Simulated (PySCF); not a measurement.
# TlH₃: NMR shieldings, spin-spin couplings, relativistic core levels

Wanted: NMR shieldings, spin-spin couplings, relativistic core levels for TlH₃ (`[TlH3]`).

Programs: PySCF 2.14.0, with routines of our own; each step states its level. All values are computed. Atoms count from 0.

### Step 1. The system as given

4 atoms, charge 0, multiplicity 1; geometry from: GFN2-xTB.

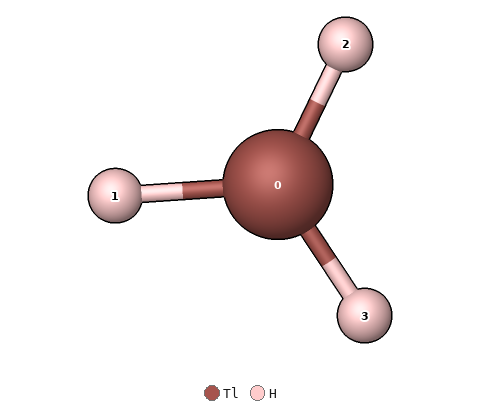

The starting geometry (thallium brown, hydrogen pink); sticks join atoms by distance alone.

### Step 2. Relaxing the molecule at PBE0-D3(BJ)/def2-SVP

Job settings and geometry (Å):

```
{"job": {"xc": "PBE0", "basis": "def2-SVP", "d3": "d3bj", "grid": 1, "maxiter": 30, "shake": 0.01, "kind": "geom"}, "charge": 0, "multiplicity": 1}
Tl     0.022520    -0.024860    -0.002740
H     -0.696980     1.567800    -0.041060
H      1.688060    -0.182720     0.063070
H     -0.975600    -1.385580    -0.052280
```

The run is started by

```
OMP_NUM_THREADS=1 python heavy_run.py task.json out
```

This one command runs all jobs of the session in turn.

The log of the run:

```text
step   0  E = -174.22560402  max force = 0.018881
step   1  E = -174.22419291  max force = 0.018843
step   2  E = -174.22735077  max force = 0.006196
step   3  E = -174.22758577  max force = 0.001637
step   4  E = -174.22759744  max force = 0.000902
step   5  E = -174.22760238  max force = 0.000594
step   6  E = -174.22760583  max force = 0.000120
optimisation converged
```

Run time: 5.8 s. Hardware: 1 thread of Intel Xeon Platinum 8488C, shared host; peak memory 0.26 GiB.

Step by step: (the energy doesn't fall at every step)

```csv
step,energy from step 0 (eV),largest force component (eV/Å)
0,0.0000,0.9709
1,0.0384,0.9689
2,-0.0475,0.3186
3,-0.0539,0.0842
4,-0.0542,0.0464
5,-0.0544,0.0305
6,-0.0545,0.0062
```

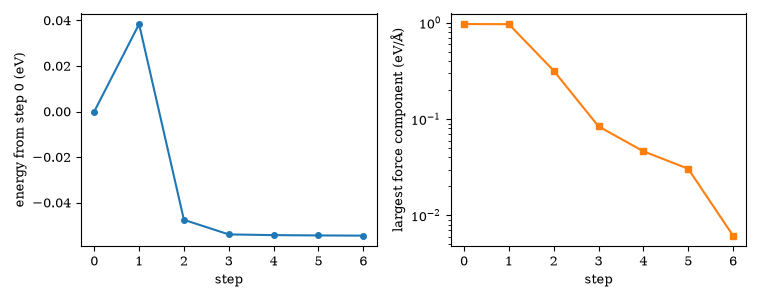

Energy and largest force along the relaxation.

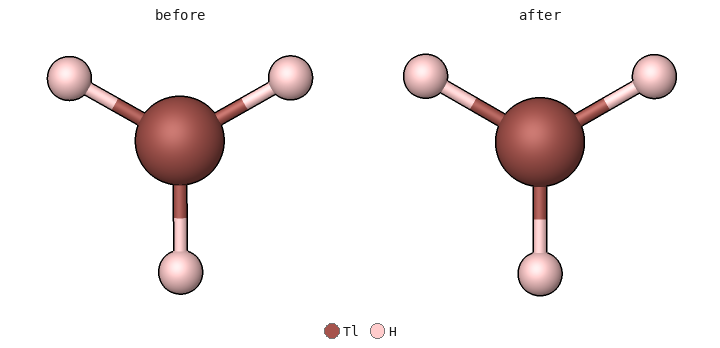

The geometry before (left) and after (right).

Distances of close pairs at the start and the end, largest changes first:

```csv
bond,before (Å),after (Å),change (Å)
Tl0–H2,1.674,1.746,+0.071
Tl0–H3,1.688,1.746,+0.058
Tl0–H1,1.748,1.746,-0.002
```

The final coordinates are the input of the step that follows.

```
                         at the end point                 value
  point group (found at 0.08 Å tolerance)                   D3h
rotational constants (GHz, main isotopes)  109.8, 109.6, 54.833
                        dipole moment (D)                  0.00
```

### Step 3. NMR shieldings: PBE0/pcJ-1 Tl:dyall-v2z, spin–orbit

Job settings and geometry (Å):

```
{"job": {"kind": "hnmr", "xc": "PBE0", "basis": {"default": "pcJ-1", "Tl": "dyall-v2z"}, "rel": "so"}, "charge": 0, "multiplicity": 1}
Tl     0.089859    -0.006067     0.065512
H     -0.621872     1.588627     0.072360
H      1.824950    -0.186621     0.128307
H     -0.935470    -1.417635    -0.002592
```

Method: PBE0/pcJ-1 Tl:dyall-v2z GIAO NMR shielding, X2C with spin-orbit coupling, screened-nuclear two-electron part, Gaussian nuclei, gas phase.

The log of the run:

```text
spin-free SCF
coarse grid: 15968 points
cycle   1  E = -20251.0514179746  dE = -1.019e+00  |g| = 1.744e+00  |ddm| = 1.797e+00
cycle   2  E = -20251.0459880427  dE =  5.430e-03  |g| = 6.539e-01  |ddm| = 5.939e-01
cycle   3  E = -20251.0480501315  dE = -2.062e-03  |g| = 7.027e-01  |ddm| = 5.439e-01
cycle   4  E = -20251.0656916650  dE = -1.764e-02  |g| = 3.164e-02  |ddm| = 2.172e-01
cycle   5  E = -20251.0658190479  dE = -1.274e-04  |g| = 1.459e-03  |ddm| = 2.853e-02
cycle   6  E = -20251.0658192812  dE = -2.333e-07  |g| = 2.297e-04  |ddm| = 1.235e-03
final grid: 30920 points
cycle   7  E = -20251.0612709341  dE = -2.246e-04  |g| = 6.580e-02  |ddm| = 8.660e-04
cycle   8  E = -20251.0612709352  dE = -1.142e-09  |g| = 3.618e-04  |ddm| = 4.991e-04
cycle   9  E = -20251.0612709305  dE =  4.751e-09  |g| = 4.862e-04  |ddm| = 4.997e-04
cycle  10  E = -20251.0612709444  dE = -1.395e-08  |g| = 5.310e-05  |ddm| = 2.109e-04
cycle  11  E = -20251.0612709448  dE = -4.002e-10  |g| = 1.017e-06  |ddm| = 4.965e-05
converged SCF energy = -20251.0612709448
two-component SCF
cycle   1  E = -20238.3171661796  dE = -2.024e+04  |FDS-SDF| = 6.046e+02
cycle   2  E = -20273.7379479832  dE = -3.542e+01  |FDS-SDF| = 1.981e+00
cycle   3  E = -20273.7439731067  dE = -6.025e-03  |FDS-SDF| = 1.591e-01
cycle   4  E = -20273.7439709185  dE =  2.188e-06  |FDS-SDF| = 1.420e-01
cycle   5  E = -20273.7443601846  dE = -3.893e-04  |FDS-SDF| = 1.784e-02
cycle   6  E = -20273.7443758161  dE = -1.563e-05  |FDS-SDF| = 3.141e-03
cycle   7  E = -20273.7443773826  dE = -1.566e-06  |FDS-SDF| = 6.167e-04
cycle   8  E = -20273.7443776306  dE = -2.480e-07  |FDS-SDF| = 7.516e-05
cycle   9  E = -20273.7443776369  dE = -6.294e-09  |FDS-SDF| = 6.581e-06
converged, E = -20273.7443776369

Field gradients (au) and densities at the nuclei (bohr^-3)
atom        Vxx        Vyy        Vzz        centre      nuclear mean
  0 Tl    -8.5826    -8.5970    17.1796    2526458.930    2305355.372
  1 H     -0.0425    -0.0538     0.0962          0.373          0.373
  2 H     -0.0426    -0.0539     0.0965          0.373          0.373
  3 H     -0.0425    -0.0539     0.0964          0.373          0.373
without picture change
  0 Tl                          22.3052                   6660749.149

Core orbital energies (eV)
atom   shell        mean    spread
  0 Tl 1s       -85437.158   0.000
  0 Tl 2s       -15247.636   0.000
  0 Tl 3s        -3658.267   0.000
  0 Tl 4s         -826.688   0.000
  0 Tl 5s         -136.694   0.000
  0 Tl 6s          -13.088   0.000
  0 Tl 2p1/2    -14631.453   0.000
  0 Tl 2p3/2    -12572.243   0.028
  0 Tl 3p1/2     -3380.682   0.000
  0 Tl 3p3/2     -2920.513   0.078
  0 Tl 4p1/2      -706.725   0.000
  0 Tl 4p3/2      -594.303   0.130
  0 Tl 5p1/2       -95.902   0.000
  0 Tl 5p3/2       -75.463   0.148
  0 Tl 3d3/2     -2463.789   0.073
  0 Tl 3d5/2     -2365.621   0.097
  0 Tl 4d3/2      -398.445   0.136
  0 Tl 4d5/2      -377.204   0.178
  0 Tl 5d3/2       -19.514   0.015
  0 Tl 5d5/2       -17.249   0.206
  0 Tl 4f5/2      -122.635   0.181
  0 Tl 4f7/2      -118.021   0.202

Shielding tensors (ppm)
atom      isotropic    diamagn.    paramagn.     s11        s22        s33       span
  0 Tl    10431.50     8680.24     1751.26   10273.72   10508.20   10512.57     238.85
  1 H         3.36       25.92      -22.56     -39.56      16.71      32.94      72.50
  2 H         3.43       25.91      -22.48     -39.42      16.72      33.00      72.42
  3 H         3.41       25.92      -22.51     -39.46      16.72      32.97      72.43
```

Wall time 1.7 min (1 thread of Intel Xeon Platinum 8488C, shared host); peak memory 1.1 GiB.

In short:

```csv
quantity,value
energy from spin-orbit coupling,-22.6831 Eh
```

The fields below are evaluated on a grid from the run's orbitals.

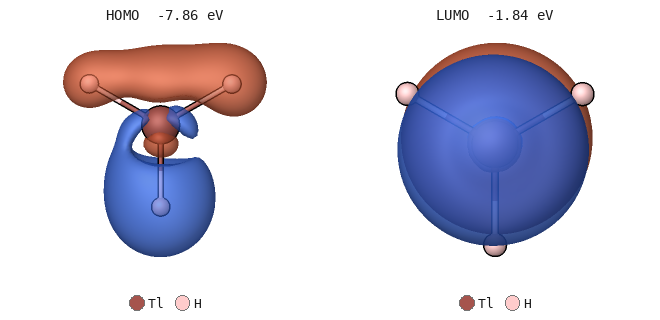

Frontier orbitals at PBE0/dyall-v2z+pcJ-1; each surface holds 70 % of the orbital's density, blue and red mark the sign.

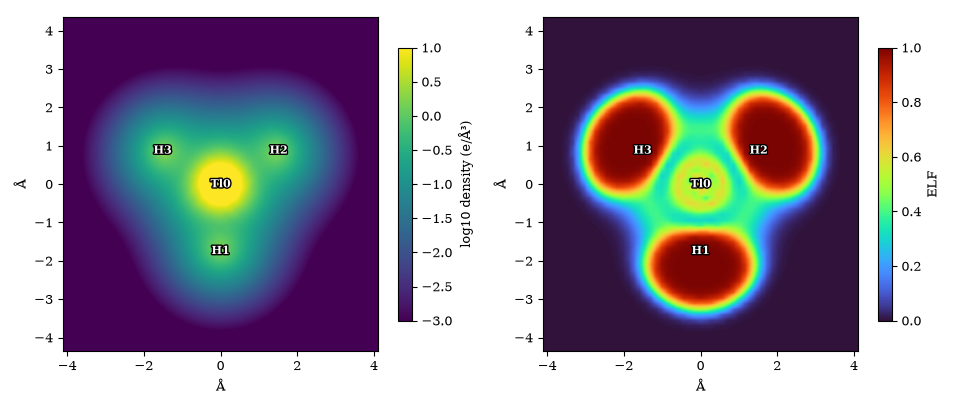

Density (left) and ELF (right) in a plane through or near 4 of the atoms.

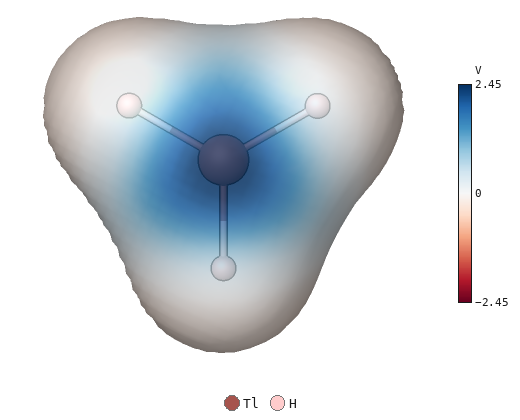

The potential that a unit positive charge feels on the 0.002 e/bohr³ surface, from -0.28 to 2.45 V.

### Step 4. Spin-spin couplings: PBE0/pcJ-1 Tl:dyall-v2z, spin–orbit

Job settings and geometry (Å):

```
{"job": {"kind": "hj", "xc": "PBE0", "basis": {"default": "pcJ-1", "Tl": "dyall-v2z"}, "rel": "so", "atoms": [0]}, "charge": 0, "multiplicity": 1}
Tl     0.089859    -0.006067     0.065512
H     -0.621872     1.588627     0.072360
H      1.824950    -0.186621     0.128307
H     -0.935470    -1.417635    -0.002592
```

Level: PBE0/pcJ-1 Tl:dyall-v2z indirect spin-spin coupling, X2C with spin-orbit coupling, screened-nuclear two-electron part, Gaussian nuclei, gas phase.

The log of the run:

```text
spin-free SCF
coarse grid: 15968 points
cycle   1  E = -20251.0514179746  dE = -1.019e+00  |g| = 1.744e+00  |ddm| = 1.797e+00
cycle   2  E = -20251.0459880427  dE =  5.430e-03  |g| = 6.539e-01  |ddm| = 5.939e-01
cycle   3  E = -20251.0480501315  dE = -2.062e-03  |g| = 7.027e-01  |ddm| = 5.439e-01
cycle   4  E = -20251.0656916650  dE = -1.764e-02  |g| = 3.164e-02  |ddm| = 2.172e-01
cycle   5  E = -20251.0658190479  dE = -1.274e-04  |g| = 1.459e-03  |ddm| = 2.853e-02
cycle   6  E = -20251.0658192812  dE = -2.333e-07  |g| = 2.297e-04  |ddm| = 1.235e-03
final grid: 30920 points
cycle   7  E = -20251.0612709341  dE = -2.246e-04  |g| = 6.580e-02  |ddm| = 8.660e-04
cycle   8  E = -20251.0612709352  dE = -1.142e-09  |g| = 3.618e-04  |ddm| = 4.991e-04
cycle   9  E = -20251.0612709305  dE =  4.751e-09  |g| = 4.862e-04  |ddm| = 4.997e-04
cycle  10  E = -20251.0612709444  dE = -1.395e-08  |g| = 5.310e-05  |ddm| = 2.109e-04
cycle  11  E = -20251.0612709448  dE = -4.002e-10  |g| = 1.017e-06  |ddm| = 4.965e-05
converged SCF energy = -20251.0612709448
two-component SCF
cycle   1  E = -20238.3171661796  dE = -2.024e+04  |FDS-SDF| = 6.046e+02
cycle   2  E = -20273.7379479832  dE = -3.542e+01  |FDS-SDF| = 1.981e+00
cycle   3  E = -20273.7439731067  dE = -6.025e-03  |FDS-SDF| = 1.591e-01
cycle   4  E = -20273.7439709185  dE =  2.188e-06  |FDS-SDF| = 1.420e-01
cycle   5  E = -20273.7443601846  dE = -3.893e-04  |FDS-SDF| = 1.784e-02
cycle   6  E = -20273.7443758161  dE = -1.563e-05  |FDS-SDF| = 3.141e-03
cycle   7  E = -20273.7443773826  dE = -1.566e-06  |FDS-SDF| = 6.167e-04
cycle   8  E = -20273.7443776306  dE = -2.480e-07  |FDS-SDF| = 7.516e-05
cycle   9  E = -20273.7443776369  dE = -6.294e-09  |FDS-SDF| = 6.581e-06
converged, E = -20273.7443776369

Indirect spin-spin couplings
  i        j     bonds      J/Hz   K/1e19 T2/J   anisotropy/Hz
  0 205Tl   1   1H    1     9200.78     1305.83      3584.3
  0 205Tl   2   1H    1     9222.80     1308.95      3575.0
  0 205Tl   3   1H    1     9218.36     1308.32      3578.4
```

Wall time 79 s (1 thread of Intel Xeon Platinum 8488C, shared host); peak memory 0.75 GiB.

In short:

```csv
quantity,value
energy from spin-orbit coupling,-22.6831 Eh
```

### Step 5. Relativistic core levels: PBE0/pcJ-1 Tl:dyall-v2z, spin–orbit

Job settings and geometry (Å):

```
{"job": {"kind": "hxps", "xc": "PBE0", "basis": {"default": "pcJ-1", "Tl": "dyall-v2z"}, "rel": "so", "holes": [[0, "4f"]]}, "charge": 0, "multiplicity": 1}
Tl     0.089859    -0.006067     0.065512
H     -0.621872     1.588627     0.072360
H      1.824950    -0.186621     0.128307
H     -0.935470    -1.417635    -0.002592
```

Method: PBE0/pcJ-1 Tl:dyall-v2z core ionisation, delta-SCF with one localised hole, X2C with spin-orbit coupling, screened-nuclear two-electron part, Gaussian nuclei, gas phase.

The log of the run:

```text
spin-free SCF
coarse grid: 15968 points
cycle   1  E = -20251.0514179746  dE = -1.019e+00  |g| = 1.744e+00  |ddm| = 1.797e+00
cycle   2  E = -20251.0459880427  dE =  5.430e-03  |g| = 6.539e-01  |ddm| = 5.939e-01
cycle   3  E = -20251.0480501315  dE = -2.062e-03  |g| = 7.027e-01  |ddm| = 5.439e-01
cycle   4  E = -20251.0656916650  dE = -1.764e-02  |g| = 3.164e-02  |ddm| = 2.172e-01
cycle   5  E = -20251.0658190479  dE = -1.274e-04  |g| = 1.459e-03  |ddm| = 2.853e-02
cycle   6  E = -20251.0658192812  dE = -2.333e-07  |g| = 2.297e-04  |ddm| = 1.235e-03
final grid: 30920 points
cycle   7  E = -20251.0612709341  dE = -2.246e-04  |g| = 6.580e-02  |ddm| = 8.660e-04
cycle   8  E = -20251.0612709352  dE = -1.142e-09  |g| = 3.618e-04  |ddm| = 4.991e-04
cycle   9  E = -20251.0612709305  dE =  4.751e-09  |g| = 4.862e-04  |ddm| = 4.997e-04
cycle  10  E = -20251.0612709444  dE = -1.395e-08  |g| = 5.310e-05  |ddm| = 2.109e-04
cycle  11  E = -20251.0612709448  dE = -4.002e-10  |g| = 1.017e-06  |ddm| = 4.965e-05
converged SCF energy = -20251.0612709448
two-component SCF
cycle   1  E = -20238.3171661796  dE = -2.024e+04  |FDS-SDF| = 6.046e+02
cycle   2  E = -20273.7379479832  dE = -3.542e+01  |FDS-SDF| = 1.981e+00
cycle   3  E = -20273.7439731067  dE = -6.025e-03  |FDS-SDF| = 1.591e-01
cycle   4  E = -20273.7439709185  dE =  2.188e-06  |FDS-SDF| = 1.420e-01
cycle   5  E = -20273.7443601846  dE = -3.893e-04  |FDS-SDF| = 1.784e-02
cycle   6  E = -20273.7443758161  dE = -1.563e-05  |FDS-SDF| = 3.141e-03
cycle   7  E = -20273.7443773826  dE = -1.566e-06  |FDS-SDF| = 6.167e-04
cycle   8  E = -20273.7443776306  dE = -2.480e-07  |FDS-SDF| = 7.516e-05
cycle   9  E = -20273.7443776369  dE = -6.294e-09  |FDS-SDF| = 6.581e-06
converged, E = -20273.7443776369

Field gradients (au) and densities at the nuclei (bohr^-3)
atom        Vxx        Vyy        Vzz        centre      nuclear mean
  0 Tl    -8.5826    -8.5970    17.1796    2526458.930    2305355.372
  1 H     -0.0425    -0.0538     0.0962          0.373          0.373
  2 H     -0.0426    -0.0539     0.0965          0.373          0.373
  3 H     -0.0425    -0.0539     0.0964          0.373          0.373
without picture change
  0 Tl                          22.3052                   6660749.149

Core orbital energies (eV)
atom   shell        mean    spread
  0 Tl 1s       -85437.158   0.000
  0 Tl 2s       -15247.636   0.000
  0 Tl 3s        -3658.267   0.000
  0 Tl 4s         -826.688   0.000
  0 Tl 5s         -136.694   0.000
  0 Tl 6s          -13.088   0.000
  0 Tl 2p1/2    -14631.453   0.000
  0 Tl 2p3/2    -12572.243   0.028
  0 Tl 3p1/2     -3380.682   0.000
  0 Tl 3p3/2     -2920.513   0.078
  0 Tl 4p1/2      -706.725   0.000
  0 Tl 4p3/2      -594.303   0.130
  0 Tl 5p1/2       -95.902   0.000
  0 Tl 5p3/2       -75.463   0.148
  0 Tl 3d3/2     -2463.789   0.073
  0 Tl 3d5/2     -2365.621   0.097
  0 Tl 4d3/2      -398.445   0.136
  0 Tl 4d5/2      -377.204   0.178
  0 Tl 5d3/2       -19.514   0.015
  0 Tl 5d5/2       -17.249   0.206
  0 Tl 4f5/2      -122.635   0.181
  0 Tl 4f7/2      -118.021   0.202

hole in 4f7/2 of atom 0
cycle   1  E = -20268.6712235829  dE = -2.027e+04  |FDS-SDF| = 3.592e+00
cycle   2  E = -20268.6125416155  dE =  5.868e-02  |FDS-SDF| = 4.438e+00
cycle   3  E = -20269.1673019240  dE = -5.548e-01  |FDS-SDF| = 2.338e-01
cycle   4  E = -20269.1710491899  dE = -3.747e-03  |FDS-SDF| = 4.647e-02
cycle   5  E = -20269.1712585251  dE = -2.093e-04  |FDS-SDF| = 4.009e-03
cycle   6  E = -20269.1712601714  dE = -1.646e-06  |FDS-SDF| = 1.966e-04
cycle   7  E = -20269.1712601878  dE = -1.634e-08  |FDS-SDF| = 8.917e-05
converged, E = -20269.1712601878

Core binding energies (eV)
atom   line    delta-SCF   -orbital   splitting
  0 Tl 4f7/2     124.557     118.02     4.614
```

It took 49 s on 1 thread of Intel Xeon Platinum 8488C, shared host; peak memory 0.89 GiB.

From this job:

```csv
quantity,value
energy from spin-orbit coupling,-22.6831 Eh
```

[end of part 1 of 2]
